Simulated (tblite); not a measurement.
C4H11Si (charge +1): geometry relaxation (part 1 of 3)

The run: geometry relaxation of C4H11Si, charge +1. Method and program: GFN2-xTB geometry optimisation, gas phase (tblite 0.8.0).

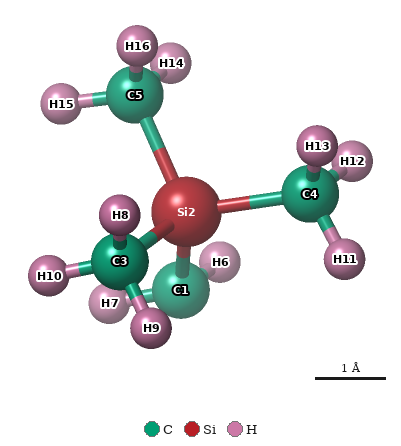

The input geometry (ball-and-stick view, seen at a tilt; atoms are numbered from 1 in the order of the input).

### Input file
```
{"job": {"kind": "relax", "xc": "GFN2-xTB", "basis": "xTB"}, "charge": 1, "multiplicity": 1}
C     -0.166000    -1.238200    -1.419700
Si    -0.011300     0.009300    -0.024100
C     -0.027100     1.746000    -0.686300
C     -1.419100    -0.216600     1.199600
C      1.637000    -0.290000     0.890400
H     -0.160600    -2.270400    -1.051800
H      0.626800    -1.107700    -2.163900
H      0.103800     2.506800     0.116100
H     -0.999100     1.955400    -1.182200
H      0.743500     1.906500    -1.428100
H     -2.399600    -0.085400     0.725200
H     -1.416000    -1.251700     1.651000
H     -1.353500     0.490200     2.068100
H      1.706200    -1.308100     1.281600
H      2.479900    -0.136600     0.187900
H      1.767000     0.423500     1.733600
```

The first line tells a small driver script what to run in tblite; the rest is the geometry in Å.

Run on 1 CPU thread, shared host.

Command:
```bash
OMP_NUM_THREADS=1 python <driver script> task.json out
```

### What the program printed
```
step      E/eV     max force
  0    -416.72966    2.751
  1    -416.99763    2.277
  2    -417.23521    1.497
  3    -417.35193    0.846
  4    -417.42887    0.786
  5    -417.45723    0.582
  6    -417.47397    0.236
  7    -417.48023    0.170
  8    -417.48642    0.288
  9    -417.49108    0.336
 10    -417.49893    0.338
 11    -417.50863    0.297
 12    -417.52069    0.300
 13    -417.53611    0.321
 14    -417.55995    0.470
 15    -417.60773    0.750
 16    -417.72404    2.096
 17    -417.75755    3.863
 18    -417.78562    3.296
 19    -417.79688    3.481
 20    -417.80734    3.719
 21    -417.80895    3.646
 22    -417.80931    3.618
 23    -417.80916    3.606
 24    -417.80984    3.667
 25    -417.81024    3.710
 26    -417.81167    3.844
 27    -417.81359    3.963
 28    -417.81735    4.058
 29    -417.82455    4.082
 30    -417.83869    4.035
 31    -417.85623    4.020
 32    -417.87249    4.090
 33    -417.88932    4.190
 34    -417.91711    4.274
 35    -417.96235    4.052
 36    -417.99561    4.267
 37    -418.02269    4.090
 38    -418.07860    3.805
 39    -418.12864    3.693
 40    -418.20720    3.712
 41    -418.28339    3.863
 42    -418.37134    4.238
 43    -418.44485    4.587
 44    -418.53724    4.810
 45    -418.69003    4.647
 46    -418.83914    4.072
 47    -418.94172    3.308
 48    -419.05274    3.193
 49    -419.15121    2.216
 50    -419.25446    2.363
 51    -419.45491    2.681
 52    -419.60670    2.961
 53    -419.73316    2.896
 54    -419.88401    2.733
 55    -420.04817    2.435
 56    -420.21094    2.176
 57    -420.31937    1.394
 58    -420.36464    0.912
 59    -420.39045    0.965
 60    -420.42263    0.680
 61    -420.45416    0.682
 62    -420.47966    0.604
 63    -420.49930    0.714
 64    -420.51971    0.765
 65    -420.54366    0.729
 66    -420.56587    0.572
 67    -420.58230    0.431
 68    -420.59492    0.305
 69    -420.60756    0.325
 70    -420.62204    0.309
 71    -420.63693    0.269
 72    -420.64944    0.236
 73    -420.65924    0.201
 74    -420.66778    0.300
 75    -420.67486    0.229
 76    -420.67928    0.184
 77    -420.68118    0.075
 78    -420.68188    0.067
 79    -420.68236    0.054
 80    -420.68289    0.066
 81    -420.68337    0.053
 82    -420.68369    0.036
 83    -420.68387    0.028
 84    -420.68399    0.028
 85    -420.68412    0.028
 86    -420.68424    0.025
 87    -420.68434    0.025
 88    -420.68445    0.025
 89    -420.68461    0.031
 90    -420.68492    0.047
 91    -420.68556    0.075
 92    -420.68686    0.128
 93    -420.68901    0.241
 94    -420.69325    0.315
 95    -420.70554    0.549
 96    -420.70708    0.541
 97    -420.72507    0.300
 98    -420.73263    0.206
 99    -420.74098    0.522
100    -420.75312    0.253
101    -420.76429    0.183
102    -420.75627    0.767
103    -420.77784    0.121
104    -420.78196    0.157
105    -420.78562    0.241
106    -420.78743    0.155
107    -420.78951    0.082
108    -420.79070    0.061
109    -420.79178    0.060
110    -420.79228    0.065
111    -420.79288    0.082
112    -420.79345    0.092
113    -420.79401    0.064
114    -420.79445    0.035
115    -420.79473    0.029
116    -420.79489    0.030
117    -420.79500    0.026
118    -420.79509    0.026
119    -420.79518    0.020
120    -420.79526    0.021
121    -420.79534    0.021
122    -420.79543    0.022
123    -420.79556    0.031
124    -420.79573    0.034
125    -420.79596    0.033
126    -420.79619    0.033
127    -420.79635    0.025
128    -420.79642    0.023
129    -420.79647    0.020
130    -420.79652    0.015
131    -420.79657    0.016
132    -420.79662    0.013
133    -420.79667    0.011
134    -420.79670    0.014
135    -420.79673    0.012
136    -420.79674    0.007
```

### Trajectory as extended XYZ (Å, eV, eV/Å), 30 of the 137 frames kept, from step=0 to step=136
```
16
Properties=species:S:1:pos:R:3:forces:R:3 step=0 energy=-416.72966
C    -0.1660   -1.2382   -1.4197    2.4250  -0.4900   1.2030
Si   -0.0113    0.0093   -0.0241   -1.4130   0.3880   0.0200
C    -0.0271    1.7460   -0.6863   -0.5410   1.3080  -0.0830
C    -1.4191   -0.2166    1.1996   -0.5570  -0.6700   1.5450
C     1.6370   -0.2900    0.8904    1.6690  -0.3520   0.2270
H    -0.1606   -2.2704   -1.0518   -0.6440   0.1230  -0.6080
H     0.6268   -1.1077   -2.1639   -0.8160  -0.1180  -0.4410
H     0.1038    2.5068    0.1161   -0.1070  -0.5170  -0.6080
H    -0.9991    1.9554   -1.1822    0.5840  -0.0350   0.3600
H     0.7435    1.9065   -1.4281    0.1670   0.1240  -0.1010
H    -2.3996   -0.0854    0.7252    0.3510   0.0640   0.1680
H    -1.4160   -1.2517    1.6510    0.0090   0.9910  -0.4560
H    -1.3535    0.4902    2.0681   -0.0990  -0.5700  -0.8540
H     1.7062   -1.3081    1.2816   -0.0700   0.2370  -0.0750
H     2.4799   -0.1366    0.1879   -0.4790  -0.0880   0.4030
H     1.7670    0.4235    1.7336   -0.4780  -0.3960  -0.6990
16
Properties=species:S:1:pos:R:3:forces:R:3 step=5 energy=-417.45723
C     0.0894   -1.2689   -1.2693    0.0450  -0.1440  -0.1020
Si   -0.0947    0.0595   -0.0022    0.5520  -0.1760   0.0580
C    -0.0306    1.7938   -0.7095   -0.0570   0.1410  -0.0110
C    -1.4520   -0.2436    1.2489   -0.0550  -0.0660   0.1310
C     1.6839   -0.3200    0.8803   -0.1900   0.0050  -0.1950
H    -0.2317   -2.2936   -1.1079    0.1210   0.0930   0.0250
H     0.5639   -1.1161   -2.2348    0.0380  -0.0300   0.1750
H     0.1006    2.5135    0.0946    0.0340   0.1180  -0.0900
H    -0.9913    1.9858   -1.1802    0.0560   0.2010  -0.1060
H     0.7584    1.9314   -1.4403    0.0060   0.0990  -0.0460
H    -2.3999   -0.0832    0.7496   -0.2280  -0.0680   0.1150
H    -1.4281   -1.2478    1.6601   -0.1070   0.0120   0.0870
H    -1.3685    0.4771    2.0568   -0.0960  -0.0540   0.1370
H     1.7057   -1.3240    1.2842    0.0370   0.0410  -0.1000
H     2.4912   -0.1401    0.1806   -0.0600  -0.1060   0.0640
H     1.7158    0.4094    1.6864   -0.0960  -0.0670  -0.1410
16
Properties=species:S:1:pos:R:3:forces:R:3 step=9 energy=-417.49108
C     0.1109   -1.2786   -1.2620   -0.0630   0.0720   0.0350
Si   -0.0646    0.0565    0.0098   -0.3070   0.1140  -0.0730
C    -0.0311    1.8052   -0.7139    0.0530  -0.0430  -0.0100
C    -1.4577   -0.2485    1.2568    0.0250   0.0160  -0.0530
C     1.6718   -0.3260    0.8626   -0.0230  -0.0410  -0.0340
H    -0.2211   -2.2964   -1.1058    0.1020  -0.0320   0.0570
H     0.5734   -1.1208   -2.2276    0.1150  -0.0220   0.0490
H     0.1055    2.5329    0.0810    0.0230   0.0800  -0.0140
H    -0.9828    2.0149   -1.1946    0.0130   0.0500  -0.0360
H     0.7581    1.9489   -1.4460    0.0110   0.0350  -0.0140
H    -2.4192   -0.0947    0.7718    0.0010  -0.0360   0.0460
H    -1.4448   -1.2485    1.6752   -0.0200  -0.0650   0.0550
H    -1.3833    0.4651    2.0730   -0.0310  -0.0180   0.0710
H     1.7093   -1.3229    1.2698   -0.0030  -0.1450   0.0010
H     2.4888   -0.1543    0.1824    0.1130  -0.0150  -0.1200
H     1.6988    0.4004    1.6646   -0.0120   0.0490   0.0410
16
Properties=species:S:1:pos:R:3:forces:R:3 step=14 energy=-417.55995
C     0.1338   -1.2604   -1.2179    0.2300   0.0200   0.1510
Si   -0.1802    0.1178   -0.0136    0.1130  -0.0920   0.0340
C    -0.0169    1.8654   -0.7399   -0.1390   0.1890  -0.0290
C    -1.4925   -0.2711    1.3036   -0.1680   0.0030   0.1470
C     1.6562   -0.3848    0.7825    0.0020  -0.1060  -0.1390
H    -0.0975   -2.3099   -1.0419    0.0890   0.2160   0.2270
H     0.6953   -1.1467   -2.1432    0.0610   0.1440   0.2450
H     0.1362    2.6309    0.0216   -0.0240  -0.1470   0.0890
H    -0.9370    2.1342   -1.2565   -0.0810  -0.0370   0.0380
H     0.7765    2.0088   -1.4716    0.0990  -0.2860   0.0660
H    -2.4812   -0.1510    0.8681   -0.0730   0.0840  -0.0600
H    -1.4885   -1.2750    1.7346    0.3010   0.0350  -0.2510
H    -1.4461    0.4087    2.1548    0.0890   0.0870  -0.1110
H     1.7059   -1.3856    1.2061   -0.1500   0.2180  -0.1330
H     2.5112   -0.2151    0.1280   -0.3750   0.0020   0.0590
H     1.6368    0.3669    1.5825    0.0260  -0.3310  -0.3320
16
Properties=species:S:1:pos:R:3:forces:R:3 step=19 energy=-417.79688
C     0.3280   -1.2070   -1.0115    1.5240   1.7590   2.5880
Si   -0.5291    0.2944   -0.1110    0.9390  -1.1770   0.1230
C     0.0002    2.0770   -0.8320   -0.3930  -0.5000  -0.0100
C    -1.6472   -0.3322    1.4714    0.0870   0.1940  -0.6870
C     1.5796   -0.5787    0.5085    0.0570  -0.9700  -0.8720
H     0.2447   -2.2812   -0.8208   -0.5690   0.5760   0.5410
H     1.0211   -1.1791   -1.8561   -0.3960   0.7970   0.1620
H     0.2118    2.8645   -0.0795   -0.2010  -0.7340  -0.2010
H    -0.8727    2.4308   -1.4094    0.4210  -0.0260   0.1460
H     0.8808    2.0716   -1.5298   -0.8290  -0.3950   0.6840
H    -2.6855   -0.2587    1.0732    0.5540  -0.1330   0.5590
H    -1.4949   -1.4066    1.8351    0.0970   1.4940  -0.8360
H    -1.5750    0.3322    2.3750    0.0410  -0.5270  -1.0270
H     1.6480   -1.5532    1.0314    0.0170   0.7630  -0.4430
H     2.5184   -0.3537   -0.0520   -1.0200  -0.3020   0.4070
H     1.4838    0.2129    1.3049   -0.3270  -0.8210  -1.1340
16
Properties=species:S:1:pos:R:3:forces:R:3 step=23 energy=-417.80916
C     0.3334   -1.2096   -1.0121    1.6490   1.7680   2.6760
Si   -0.5190    0.3037   -0.0947    0.7880  -1.2380  -0.0600
C     0.0023    2.0894   -0.8355   -0.3990  -0.6040   0.0350
C    -1.6555   -0.3351    1.4840    0.1780   0.2720  -0.8190
C     1.5590   -0.5840    0.4878    0.0660  -0.9670  -0.8260
H     0.2669   -2.2861   -0.8059   -0.6290   0.6850   0.4560
H     1.0469   -1.1826   -1.8457   -0.5580   0.7870   0.2100
H     0.2155    2.8751   -0.0822   -0.1870  -0.7070  -0.2210
H    -0.8723    2.4439   -1.4141    0.5020  -0.0820   0.1830
H     0.8876    2.0664   -1.5283   -0.8740  -0.3270   0.6820
H    -2.6951   -0.2604    1.0834    0.6440  -0.1620   0.5720
H    -1.4849   -1.4098    1.8323    0.0230   1.4820  -0.7660
H    -1.5815    0.3304    2.3857    0.0290  -0.5540  -0.9910
H     1.6334   -1.5508    1.0162    0.0210   0.6380  -0.3910
H     2.4980   -0.3582   -0.0619   -0.8890  -0.2750   0.3120
H     1.4773    0.2008    1.2882   -0.3640  -0.7170  -1.0500
16
Properties=species:S:1:pos:R:3:forces:R:3 step=28 energy=-417.81735
C     0.3916   -1.1993   -0.9599    1.8440   2.0130   3.0030
Si   -0.5679    0.3371   -0.1041    0.9180  -1.4470  -0.1560
C    -0.0010    2.1385   -0.8705   -0.4150  -0.7420   0.1160
C    -1.7054   -0.3579    1.5178    0.2890   0.3310  -0.9420
C     1.5835   -0.6335    0.4507    0.1040  -1.0820  -0.8720
H     0.2869   -2.2840   -0.7899   -0.6510   0.8590   0.4800
H     1.0709   -1.1823   -1.8262   -0.6570   0.8430   0.2810
H     0.2173    2.9141   -0.1074   -0.1940  -0.6990  -0.2470
H    -0.8681    2.5087   -1.4544    0.5380  -0.1560   0.2300
H     0.8954    2.1053   -1.5581   -1.0080  -0.3750   0.7780
H    -2.7476   -0.2829    1.1176    0.7280  -0.1580   0.6030
H    -1.5275   -1.4405    1.8674    0.0380   1.6860  -0.8810
H    -1.6127    0.3157    2.4132   -0.0300  -0.6070  -1.0010
H     1.6837   -1.5826    1.0162   -0.0320   0.7080  -0.4520
H     2.5537   -0.3944   -0.0533   -1.0820  -0.3100   0.2850
H     1.4593    0.1712    1.2382   -0.3910  -0.8630  -1.2240
16
Properties=species:S:1:pos:R:3:forces:R:3 step=33 energy=-417.88932
C     0.4409   -1.1687   -0.9419    1.8930   1.9280   3.2030
Si   -0.5430    0.3639   -0.0622    0.8270  -1.4080  -0.1940
C     0.0004    2.1560   -0.8528   -0.5640  -0.5600  -0.0400
C    -1.7208   -0.3357    1.5398    0.0280   0.3080  -0.8680
C     1.6194   -0.7009    0.4337   -0.0360  -0.9530  -1.0420
H     0.3096   -2.2432   -0.8099   -0.8500   0.4410   0.6980
H     1.0715   -1.2070   -1.8457   -0.5230   1.1920   0.3330
H     0.1974    2.9950   -0.1413   -0.1460  -0.9850  -0.2890
H    -0.8957    2.4620   -1.4341    0.5380  -0.0530   0.2220
H     0.8636    2.1240   -1.5846   -0.9120  -0.3680   0.9520
H    -2.7463   -0.2545    1.0910    0.7340  -0.1930   0.5970
H    -1.5637   -1.4366    1.8478    0.1030   1.7870  -0.7300
H    -1.7185    0.3106    2.4752    0.2780  -0.7200  -1.3240
H     1.7246   -1.6193    1.0580    0.0170   0.6630  -0.8500
H     2.5694   -0.4198   -0.0754   -0.8060  -0.5700   0.2920
H     1.5033    0.1072    1.1995   -0.5820  -0.5080  -0.9590
16
Properties=species:S:1:pos:R:3:forces:R:3 step=38 energy=-418.07860
C     0.5451   -1.1614   -0.8548    1.6030   2.0230   2.7960
Si   -0.5183    0.4228   -0.0381    0.5270  -1.4810   0.1040
C    -0.0378    2.2224   -0.8606   -0.5420  -0.8620   0.1540
C    -1.8241   -0.3094    1.5882    0.6550   0.3740  -1.1870
C     1.7134   -0.7881    0.3925    0.0660  -1.0680  -0.9780
H     0.3077   -2.2365   -0.7790   -0.5250   0.8820   0.5220
H     1.0997   -1.1278   -1.8151   -0.6440   0.8010   0.5930
H     0.1699    3.1109   -0.2174   -0.3440  -1.0270  -0.0920
H    -0.9837    2.4102   -1.4119    0.6980   0.2780   0.0690
H     0.8194    2.1807   -1.5831   -0.8220  -0.3660   0.6070
H    -2.7812   -0.2046    1.0246    0.4970  -0.2810   0.8470
H    -1.6383   -1.3967    1.8771   -0.0230   1.4750  -0.7480
H    -1.8579    0.2881    2.5459    0.2520  -0.4020  -1.3710
H     1.8337   -1.7241    0.9835   -0.1180   0.7290  -0.4590
H     2.6913   -0.5897   -0.1214   -1.0450  -0.1070   0.4920
H     1.5734    0.0364    1.1669   -0.2360  -0.9670  -1.3490
16
Properties=species:S:1:pos:R:3:forces:R:3 step=42 energy=-418.37134
C     0.5500   -1.1076   -0.7896    2.2620   1.7990   3.0990
Si   -0.5697    0.4616    0.0820    1.2370  -1.6810  -0.5890
C    -0.1191    2.2047   -0.8302   -0.5220  -0.5630   0.0050
C    -1.8372   -0.2244    1.5268   -0.2480   0.0140  -0.5670
C     1.8419   -0.8971    0.3513    0.1950  -0.9250  -0.5580
H     0.3140   -2.1862   -0.7336   -0.5570   0.9810   0.2880
H     1.1207   -0.9975   -1.7196   -0.8890   0.5890   0.0850
H     0.0390    3.1335   -0.2355   -0.2070  -0.9620   0.0350
H    -1.1016    2.3347   -1.3507    0.9330   0.2790  -0.0760
H     0.7500    2.2018   -1.5737   -1.2700  -0.5180   0.9410
H    -2.8023   -0.1090    0.9287    0.8450  -0.4480   1.0580
H    -1.7183   -1.3346    1.8865    0.0550   1.9710  -1.0760
H    -1.9609    0.3768    2.4838    0.4200  -0.4450  -1.3590
H     1.9203   -1.8811    0.8829   -0.0650   0.9940  -0.4040
H     2.8432   -0.7438   -0.1693   -1.5180  -0.2270   0.3390
H     1.8423   -0.0989    1.1575   -0.6700  -0.8580  -1.2220
16
Properties=species:S:1:pos:R:3:forces:R:3 step=47 energy=-418.94172
C     0.7405   -1.0943   -0.6668    1.1940   1.9760   2.3690
Si   -0.5547    0.4535    0.1305    0.4840  -1.3540  -0.5920
C    -0.3072    2.2380   -0.7673   -0.4190  -0.6030  -0.0090
C    -1.9686   -0.1128    1.5247    0.6960   0.6450  -1.2170
C     2.0743   -1.0773    0.3448   -0.2830  -0.9670  -1.1960
H     0.4255   -2.1321   -0.7623   -0.6410   0.3370   0.7000
H     1.1196   -0.9067   -1.6655   -0.1850   0.8000  -0.0390
H    -0.2232    3.1482   -0.1280    0.1160  -0.9750  -0.1920
H    -1.2131    2.4134   -1.3827    0.3290  -0.1900   0.3470
H     0.5303    2.2254   -1.5071   -0.4290  -0.1440   0.8120
H    -2.9030   -0.0371    0.9287    0.3860  -0.0950   0.5110
H    -1.8995   -1.1758    1.9053    0.2630   1.3950  -0.3700
H    -2.0212    0.6662    2.3318    0.1240  -0.9940  -0.6040
H     2.0648   -2.1195    0.7291    0.2420   0.9080   0.2100
H     2.9823   -1.0077   -0.3057   -0.8330   0.0220   0.4730
H     2.2655   -0.3481    1.1880   -1.0440  -0.7600  -1.2030
16
Properties=species:S:1:pos:R:3:forces:R:3 step=52 energy=-419.60670
C     0.7274   -1.1023   -0.7428    1.4630   1.2400   2.2560
Si   -0.5991    0.3251   -0.0455    0.8280  -0.8110   0.0370
C    -0.4118    2.1499   -0.7153    0.2290  -0.4090  -0.0260
C    -1.8942    0.0104    1.3961    0.0310   0.0040  -0.0140
C     2.0344   -1.0976    0.3012    0.2240  -1.0190  -0.6870
H     0.4778   -2.1729   -0.7417   -0.6590   0.6890  -0.0070
H     1.1862   -0.8827   -1.7309   -0.7110   0.2130   0.5950
H    -0.3070    2.9249    0.0738   -0.1900  -0.6690  -0.3040
H    -1.3100    2.4168   -1.3179    0.7680  -0.1600   0.3030
H     0.5210    2.2371   -1.3343   -0.9490  -0.1110   0.3280
H    -2.9154    0.0551    0.9524    0.6580  -0.0530   0.3380
H    -1.8103   -0.9564    1.9490    0.1210   0.5130  -0.7900
H    -1.8606    0.7635    2.2209    0.1240  -0.2470  -0.8690
H     2.1125   -2.0926    0.8011   -0.2450   0.4800  -0.7490
H     2.9354   -0.9930   -0.3455   -0.6710  -0.1020   0.5110
H     2.2257   -0.4521    1.1766   -1.0220   0.4410  -0.9220
16
Properties=species:S:1:pos:R:3:forces:R:3 step=56 energy=-420.21094
C     0.8530   -1.1766   -0.7409   -0.2850   1.2970   1.7240
Si   -0.5121    0.1875   -0.0881    0.3830  -0.5670  -0.1550
C    -0.5116    2.0228   -0.6089   -0.0010   0.0860   0.1410
C    -1.8398    0.1597    1.3204    0.2800  -0.0570  -0.2610
C     2.1069   -1.2025    0.2546   -0.7070   0.1460  -0.5020
H     0.4514   -2.1774   -0.8536   -0.2630  -0.0990   0.2870
H     1.1708   -0.8974   -1.7371    0.1500   0.3420  -0.1750
H    -0.5429    2.6071    0.3147    0.1630   0.0240   0.0130
H    -1.4104    2.3608   -1.1435    0.3200  -0.4080  -0.0900
H     0.3718    2.3553   -1.1572   -0.1850  -0.1570  -0.0660
H    -2.8716    0.2724    0.9384    0.5460  -0.3330   0.0800
H    -1.7621   -0.7133    1.9720   -0.2270  -0.0340  -0.2590
H    -1.6889    1.0210    1.9789    0.1120  -0.0200  -0.1310
H     2.1985   -2.1720    0.7336   -0.1810  -0.0360  -0.0410
H     2.9966   -1.0640   -0.3509    0.0580   0.1160   0.1080
H     2.1027   -0.4503    1.0649   -0.1640  -0.2990  -0.6700
16
Properties=species:S:1:pos:R:3:forces:R:3 step=61 energy=-420.45416
C     0.7458   -1.1449   -0.7455    0.4750   0.2130   0.4410
Si   -0.4840    0.1901   -0.0965    0.2310  -0.1860   0.1710
C    -0.4115    2.0205   -0.5870   -0.0310   0.0250  -0.1070
C    -1.7402    0.1028    1.3464    0.1920  -0.0390  -0.2320
C     1.9727   -1.1159    0.2436   -0.1230  -0.1490  -0.2650
H     0.3885   -2.1851   -0.8285   -0.2210   0.4670   0.2390
H     1.1603   -0.9320   -1.7410   -0.3840   0.2710   0.0880
H    -0.4189    2.6477    0.3203    0.0710  -0.1810  -0.3930
H    -1.3396    2.2427   -1.1324    0.3230   0.1250   0.0540
H     0.4393    2.3281   -1.2154   -0.3670  -0.1980   0.2590
H    -2.7367    0.2150    0.9162   -0.0580  -0.1540   0.0780
H    -1.7166   -0.8318    1.9174   -0.0060   0.2430  -0.1300
H    -1.6317    0.9515    2.0435    0.1550  -0.4000  -0.2440
H     2.0692   -2.0697    0.7481   -0.0580  -0.0350   0.0880
H     2.9034   -0.9444   -0.2915   -0.1030  -0.0300  -0.1110
H     1.9120   -0.3415    0.9994   -0.0960   0.0270   0.0650
```

The GFN2-xTB geometry optimisation behind this (16 atoms in its input) took 0.62 s on one thread of Arm Neoverse V2. The machine was shared with other jobs.
